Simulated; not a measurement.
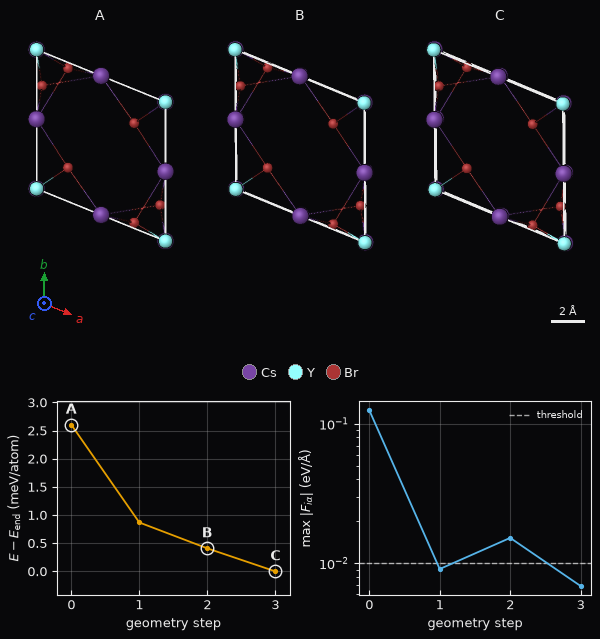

Frames of a relaxation of crystalline Cs3YBr6 (built on the K3RuF6-2 type type), marked on the history of the run. Style: ball-and-stick. Shown: the cell of the calculation, along the c axis.

Level of theory: DFT, r2SCAN+rVV10, plane waves, PAW.

The input:
```yaml
crystal:
  lattice:
    - [8.8692545383, -0.0608516905, -0.3300975968]
    - [-2.3863167767, 8.5388065176, -0.3421235219]
    - [-2.1357308111, -2.786198899, 8.1417010734]
  atoms:
    - { symbol: Cs, position: [0.0, 0.0, 0.5] }
    - { symbol: Cs, position: [0.0, 0.5, 0.0] }
    - { symbol: Cs, position: [0.5, 0.0, 0.0] }
    - { symbol: "Y", position: [0.0, 0.0, 0.0] }
    - { symbol: Br, position: [0.7569650034, 0.0416019822, 0.7568002039] }
    - { symbol: Br, position: [0.2430349966, 0.9583980178, 0.2431997961] }
    - { symbol: Br, position: [0.0418000679, 0.756870189, 0.7568335051] }
    - { symbol: Br, position: [0.9581999321, 0.243129811, 0.2431664949] }
    - { symbol: Br, position: [0.7571079439, 0.7569897681, 0.042157035] }
    - { symbol: Br, position: [0.2428920561, 0.2430102319, 0.957842965] }
kpoints:
  mp_grid: { grid: [4, 4, 4] }
hamiltonian:
  xc: r2scan
  dispersion: rvv10
scf:
  occupations: { method: fermi_dirac, width: 0.03 }
relax:
  f_tol: 0.01
  cell: {}
  max_steps: 120
```

Command:
```bash
dft run input.yaml --threads 4 --pin off --max-ram 4608MiB --backend cpu --events-out ev --progress --plain --runs-dir out
```

**Describe the path.**

The run was cut off at its time limit before the relaxation converged, so the last structure is only a point on the way. The largest moves relative to the cell, 0.063 Å, are those of Br9 and Br10. Br10 goes along [2 2 3]. Cs and Y stay in place. The volume changes by +0.6 %, with a 8.876 → 8.946 Å (+0.8 %), b 8.873 → 8.945 Å (+0.8 %), c 8.866 → 8.945 Å (+0.9 %), α 105.8° → 106.6°, β 105.8° → 106.6°, γ 105.9° → 106.6°. Some distances before and after: Cs1–Br5 3.554 → 3.599 Å, Cs2–Br10 3.557 → 3.599 Å, Y4–Br10 2.787 → 2.809 Å, Cs1–Br10 3.698 → 3.714 Å. The space group (tolerance 0.01 Å) goes from C2/m (No. 12) to R-3m (No. 166). After 3 geometry steps the energy has fallen by 2.6 meV per atom. The largest force component goes from 0.13 to 0.0069 eV/Å. Pressure: 0.34 GPa at the start and −0.06 GPa at the end. From step 0 to 2: Br atoms move most (0.04 Å), volume +0.6 %, energy −2.2 meV per atom. From step 2 to 3: Br atoms move most (0.02 Å), energy −0.4 meV per atom.

The r2SCAN+rVV10 relaxation behind this (10 atoms in its input) was stopped at its time limit after 7.6 min of wall time on 4 threads of Intel Xeon at 2.5 GHz (Skylake/Cascade Lake), with a peak memory of 3.5 GiB. The host was shared with other jobs. The program was a development build.
